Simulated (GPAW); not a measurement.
**Atomisation calculation, with input and output: CH4Sb**

The run: atomisation calculation of CH4Sb, multiplicity 2, SMILES [CH3][SbH]. Method and program: PBE/plane waves, UKS, scalar-relativistic datasets (GPAW 26.7.0).

The geometry comes from this level: PBE0-D4/def2-TZVP.

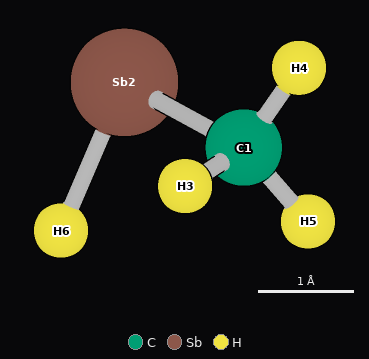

Figure 1. The input geometry (ball-and-stick view, seen at a tilt; atoms are numbered from 1 in the order of the input). Sticks mark near contacts.

### Input file (atomise.py)
```python
import numpy as np
from ase import Atoms
from ase.units import Bohr
from gpaw import GPAW, PW

# Atomic positions
positions_bohr = np.array(
              [[ -0.419897,  -0.688238,  -0.876644],
               [  0.468463,   0.058770,   3.040758],
               [ -1.713037,   0.749087,  -1.588504],
               [ -1.305990,  -2.540737,  -1.024232],
               [  1.304289,  -0.660648,  -2.004055],
               [  1.746107,   2.960823,   2.365181]])
atoms = Atoms("CSbHHHH", positions=positions_bohr * Bohr)
atoms.center(vacuum=4.5)
atoms.set_initial_magnetic_moments([0.5, 0.5, 0.0, 0.0, 0.0, 0.0])

# Ground state
calc = GPAW(mode={"name": "pw", "ecut": 400},
            xc="PBE",
            maxiter=100,
            occupations={"name": "fermi-dirac", "width": 0.01, "fixmagmom": True},
            symmetry="off",
            txt="-")
atoms.calc = calc

e = atoms.get_potential_energy()
e_mol = {"PBE": e}

# Atoms
e_atom = {}
for symbol in sorted(set(atoms.symbols)):
    atom = Atoms(symbol, cell=atoms.cell, pbc=atoms.pbc)
    atom.center()
    atom.calc = GPAW(mode=PW(400),
                     maxiter=150,
                     symmetry="off",
                     xc="PBE",
                     hund=True,
                     txt=f'{symbol}_atom.txt')
    e = atom.get_potential_energy()
    e_atom[symbol] = {"PBE": e}

atomisation = {xc: sum(e_atom[x][xc] for x in atoms.symbols) - e_mol[xc] for xc in e_mol}
for xc, de in atomisation.items():
    print(f'{xc:32} {de:9.3f} eV')
```

Run on 1 thread of Arm Neoverse V1, 24 GiB of memory available, shared host.

Run as:
```bash
OMP_NUM_THREADS=1 python atomise.py
```

### Output
```
__  _  _
 | _ |_)|_||  |
 |__||  | ||/\| - 26.7.0

units:  Angstrom and eV
cores:  1
OpenMP: False

Versions:
  Python: 3.12.14
  ASE:    3.29.0
  Numpy:  2.5.5
  Scipy:  1.18.1
  Libxc:  7.0.0

        _gpaw.cpython-312-aarch64-linux-gnu.so

Input parameters:
  mode=PW(ecut=400),
  maxiter=100,
  occupations=Occupations(name='fermi-dirac', width=0.01, fixmagmom=True),
  symmetry=Symmetry(point_group=False, time_reversal=False),
  xc=XC(name='PBE')

Diagonalizing LCAO Hamiltonian
Converting LCAO to pw mode
        .--------------------------.
       /|                          |
      / |                          |
     /  |                          |
    /   |                          |
   /    |                          |
  /     |                          |
 *      |                          |
 |      |            H             |
 |      |          Sb              |
 |      |                          |
 |      |                          |
 |      |      HHC H               |
 |      |                          |
 |      .--------------------------.
 |     /                          /
 |    /                          /
 |   /                          /
 |  /                          /
 | /                          /
 |/                          /
 *--------------------------*

Atoms  # Å, Bohr magnetons
|   | symbol |        x |        y |        z |    initial magnetic moments |
|---|--------|----------|----------|----------|-----------------------------|
| 0 |      C | 5.184300 | 5.480300 | 5.096600 | ( 0.0000,  0.0000,  0.5000) |
| 1 |     Sb | 5.654400 | 5.875600 | 7.169600 | ( 0.0000,  0.0000,  0.5000) |
| 2 |      H | 4.500000 | 6.240900 | 4.719900 | ( 0.0000,  0.0000,  0.0000) |
| 3 |      H | 4.715400 | 4.500000 | 5.018500 | ( 0.0000,  0.0000,  0.0000) |
| 4 |      H | 6.096700 | 5.494900 | 4.500000 | ( 0.0000,  0.0000,  0.0000) |
| 5 |      H | 6.330500 | 7.411300 | 6.812100 | ( 0.0000,  0.0000,  0.0000) |

Unit cell  # Å
| periodic |         x |         y |         z |   lengths |    angles |
|----------|-----------|-----------|-----------|-----------|-----------|
|       no | 10.830500 |  0.000000 |  0.000000 | 10.830500 | 90.000000 |
|       no |  0.000000 | 11.911300 |  0.000000 | 11.911300 | 90.000000 |
|       no |  0.000000 |  0.000000 | 11.669600 | 11.669600 | 90.000000 |

Number of symmetries: 1
Symmetry operations  # r_c * U_cc + t_c -> r_c
|   | kind |            matrix            |
|---|------|------------------------------|
| 0 |  E   |  1, 0, 0,  0, 1, 0,  0, 0, 1 |

BZ-sampling:
  Number of BZ points: 1
  Number of IBZ points: 1

  Monkhorst-Pack size: [1, 1, 1]
  Monkhorst-Pack shift: [0, 0, 0]

K-points  # in reciprocal-cell coordinates
|   |                                coordinates |     weight |
|---|--------------------------------------------|------------|
| 0 | (  0.00000000,   0.00000000,   0.00000000) | 1.00000000 |

Plane wave coefficients: 13670
Cutoff: 400.0 eV

Spin-components: 2 (collinear spins)
Bands:           17
Projectors:      23
Spin-degeneracy: 1
Datatype:        float64

  Storage: CPU
  Wave functions: 7_436_480 bytes (7_436_480 per core)
  Projectors: 6_342_880 bytes (6_342_880 per core)

Parallelization:
  kpt:    1
  domain: 1
  band:   1

Density:
  Valence electrons: 23.0
  Components: 2
  Grid points: [50 56 54]
  Charge: 0.0  # |e|

Potential:
  Grid points: [50 56 54]

species:
  C:
    name:    Carbon
    Z:       6.0
    valence: 4
    core:    2
    charge:  0.0  # [|e|]
    file:    C.PBE.gz
    compensation charges:
      type: gauss
      rc: 0.20  # [Å]
      lmax: 2
    cutoffs:
      filter: 1.14  # [Å]
      core: 1.14  # [Å]
    projectors
    | kind |    occ | energy [eV] | rcut [Å] |
    |------|--------|-------------|----------|
    |   2s |  2.000 |     -13.751 |    0.635 |
    |   2p |  2.000 |      -5.284 |    0.635 |
    |    s |        |      13.461 |    0.635 |
    |    p |        |      21.927 |    0.635 |
    |    d |        |       0.000 |    0.635 |

    Using partial waves for C as LCAO basis

  Sb:
    name:    Antimony
    Z:       51.0
    valence: 15
    core:    36
    charge:  0.0  # [|e|]
    file:    Sb.PBE.gz
    compensation charges:
      type: gauss
      rc: 0.36  # [Å]
      lmax: 2
    cutoffs:
      filter: 2.23  # [Å]
      core: 2.23  # [Å]
    projectors
    | kind |    occ | energy [eV] | rcut [Å] |
    |------|--------|-------------|----------|
    |   5s |  2.000 |     -12.815 |    1.154 |
    |   5p |  3.000 |      -4.830 |    1.233 |
    |   4d | 10.000 |     -33.514 |    1.196 |
    |    s |        |      14.396 |    1.154 |
    |    p |        |      22.381 |    1.233 |
    |    d |        |      -6.303 |    1.196 |

    Using partial waves for Sb as LCAO basis

  H:
    name:    Hydrogen
    Z:       1.0
    valence: 1
    core:    0
    charge:  0.0  # [|e|]
    file:    H.PBE.gz
    compensation charges:
      type: gauss
      rc: 0.15  # [Å]
      lmax: 2
    cutoffs:
      filter: 0.85  # [Å]
      core: 0.53  # [Å]
    projectors
    | kind |    occ | energy [eV] | rcut [Å] |
    |------|--------|-------------|----------|
    |   1s |  1.000 |      -6.494 |    0.476 |
    |    s |        |      20.717 |    0.476 |
    |    p |        |       0.000 |    0.476 |

    Using partial waves for H as LCAO basis

Reference energy: -177359.147012  # eV

eigensolver:
  PPCG
  Converge bands: occupied
  niter=2

density mixing:
  MSR1-Mixer
  Pratt-step length: 0.05
  Maximum mixing coefficient: 0.75
  Old densities: 10
  SVD Regularization: 0.005
  Good broyden scale: 1.0
  Trust region scale: 1.0
  Backstep threshold: 4.0
  History deletion threshold: 6.0
  Fourier metric: weight=20.0, sigma=0.015

occupation numbers:
  Fixed magnetic moment: 1.000
  Fermi-Dirac:
    width: 0.0100  # eV

poisson solver:
  ecut: 3200.0  # eV

xc functional:
  name: PBE with 2 nearest neighbor stencil

Initialization done in: 1.330 s

convergence criteria:
- Maximum [total energy] change in last 3 cyles: 0.0005 eV / valence electron
- Maximum integral of absolute [dens]ity change: 0.0001 electrons / valence electron
- Maximum integral of absolute [eigenst]ate change: 4e-08 eV^2 / valence electron
maximum number of iterations: 100

SCF iterations
|iter     |     time |      energy | eigst |  dens |  magmom |
|---------|----------|-------------|-------|-------|---------|
|iter:   1| 00:00:02 |  -28.772955 | +0.55 |       |  +0.9962|
|iter:   2| 00:00:04 |  -28.122150 | -0.89 | -0.69 |  +0.9964|
|iter:   3| 00:00:05 |  -25.821357 | -0.23 | -0.73 |  +0.9987|
|iter:   4| 00:00:07 |  -25.819337 | -1.63 | -1.27 |  +0.9994|
|iter:   5| 00:00:09 |  -25.824228c| -2.22 | -1.59 |  +0.9999|
|iter:   6| 00:00:10 |  -25.825917c| -3.33 | -2.15 |  +0.9999|
|iter:   7| 00:00:12 |  -25.826658c| -3.61 | -2.43 |  +1.0000|
|iter:   8| 00:00:13 |  -25.826704c| -4.51 | -3.08 |  +1.0000|
|iter:   9| 00:00:15 |  -25.826715c| -5.25 | -3.45 |  +1.0000|
|iter:  10| 00:00:17 |  -25.826717c| -6.22 | -3.91 |  +1.0000|
|iter:  11| 00:00:18 |  -25.826717c| -7.10 | -4.32c|  +1.0000|
|iter:  12| 00:00:20 |  -25.826717c| -7.54c| -4.85c|  +1.0000|

Converged in 12 steps
SCF loop duration: 18.040 s (1.503 s/step)
Energy contributions relative to reference atoms: (reference = -177359.147012)

Energy contributions:
  Kinetic:          23.630681
  Coulomb:         -27.106954
  Zero:              0.192014
  External:          0.000000
  Xc:              -22.542458
  Entropy:          -0.000000
  Spinorbit:         0.000000
  ----------------------------
  Free energy:     -25.826717
  Extrapolated:    -25.826717

dipole moment: (-0.051959, -0.068024, -0.142144)  # |e|*Ang

Total magnetic moment: (0.000000, 0.000000, 1.000000)

Local magnetic moments
|        x |        y |         z |
|----------|----------|-----------|
| 0.000000 | 0.000000 | -0.003974 |  # C    0
| 0.000000 | 0.000000 |  0.337896 |  # Sb   1
| 0.000000 | 0.000000 |  0.006950 |  # H    2
| 0.000000 | 0.000000 | -0.000025 |  # H    3
| 0.000000 | 0.000000 |  0.006883 |  # H    4
| 0.000000 | 0.000000 | -0.007117 |  # H    5

Fermi levels: -2.830, -4.714
Eigenvalues  # (at kpt = [0.000, 0.000, 0.000])
| band index |      eig [eV] | occ [0-1] |      eig [eV] | occ [0-1] |
|------------|---------------|-----------|---------------|-----------|
|          0 |       -32.575 |     1.000 |       -32.435 |     1.000 |
|        ... |               |           |               |           |
|          4 |       -32.377 |     1.000 |       -32.333 |     1.000 |
|          5 |       -16.995 |     1.000 |       -16.939 |     1.000 |
|          6 |       -12.939 |     1.000 |       -12.475 |     1.000 |
|          7 |        -9.720 |     1.000 |        -9.700 |     1.000 |
|          8 |        -9.689 |     1.000 |        -9.607 |     1.000 |
|          9 |        -7.439 |     1.000 |        -7.345 |     1.000 |
|         10 |        -6.242 |     1.000 |        -6.024 |     1.000 |
|         11 |        -4.573 |     1.000 |        -3.269 |     0.000 |
|         12 |        -0.887 |     0.000 |        -0.728 |     0.000 |
|         13 |        -0.291 |     0.000 |        -0.119 |     0.000 |
|         14 |         0.067 |     0.000 |         0.253 |     0.000 |
|         15 |         0.652 |     0.000 |         0.776 |     0.000 |
|         16 |         0.725 |     0.000 |         0.899 |     0.000 |

Gap: 2.381 eV
Transition (v -> c):
  (s=1, k=0, n=11, [0.00, 0.00, 0.00]) -> (s=0, k=0, n=12, [0.00, 0.00, 0.00])
No difference between direct/indirect transitions
vacuum-level: 0.323  # V
PBE                                 18.556 eV
```

### Key numbers

```tsv
quantity	value
outcome	converged
energy relative to the program's reference atoms	−25.8267 eV
atomisation energy	18.556 eV
dipole moment	0.80 D
wall time	40 s
peak memory	1.1 GiB
```
